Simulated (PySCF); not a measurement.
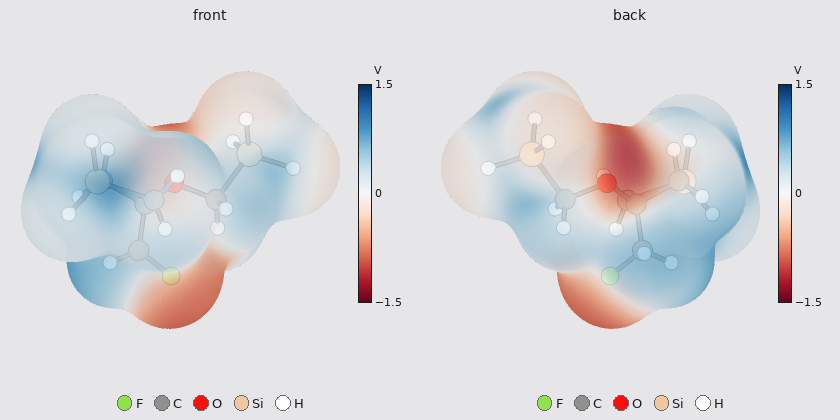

C₅H₁₃FOSi₂ (SMILES FCC1(OC[SiH3])C[SiH2]C1). The molecular electrostatic potential painted on the density surface at 0.001 e/bohr³, seen from the front and from behind; the colour scale runs from red (negative) to blue (positive).

Geometry: GFN2-xTB.

These are results of PBE0/pcSseg-1, SCF density, gas phase, non-relativistic (PySCF), not measurements.

```tsv
atom	x (Å)	y (Å)	z (Å)
F	0.7363	2.1685	0.9233
C	0.9961	1.6382	-0.3191
C	0.5526	0.1778	-0.4421
O	-0.8383	0.0503	-0.6324
C	-1.6729	0.5600	0.4001
Si	-3.3412	-0.3088	0.1207
C	1.2789	-0.4782	-1.6372
Si	2.4511	-1.4101	-0.4522
C	1.1331	-0.6791	0.7146
H	0.4724	2.2629	-1.0500
H	2.0784	1.7109	-0.4616
H	-1.2533	0.3271	1.3843
H	-1.7424	1.6519	0.3326
H	-4.3005	0.1844	1.1129
H	-3.1416	-1.7497	0.2844
H	-3.8040	-0.0173	-1.2345
H	0.5802	-1.1217	-2.1669
H	1.6772	0.2364	-2.3534
H	3.7824	-0.8129	-0.3346
H	2.5089	-2.8640	-0.5719
H	0.3961	-1.4092	1.0455
H	1.4402	-0.0985	1.5812
```

**Which sites attract a positive test charge, and which a negative one?**

A positive charge is drawn to the negative regions and a negative charge to the positive ones. The most negative region (about −1.1 V) lies over O4, the most positive (about +0.9 V) over Si8. O4 is a likely acceptor of a hydrogen bond.

**What dipole moment does the calculation give?**

Its dipole moment is 1.18 D.

Time and hardware: the PBE0/pcSseg-1 NMR shielding run behind this (22 atoms in its input) took 2 min of wall time on one thread of Arm Neoverse N1, with a peak memory of 1 GiB. The host was shared with other jobs, which can slow a run.
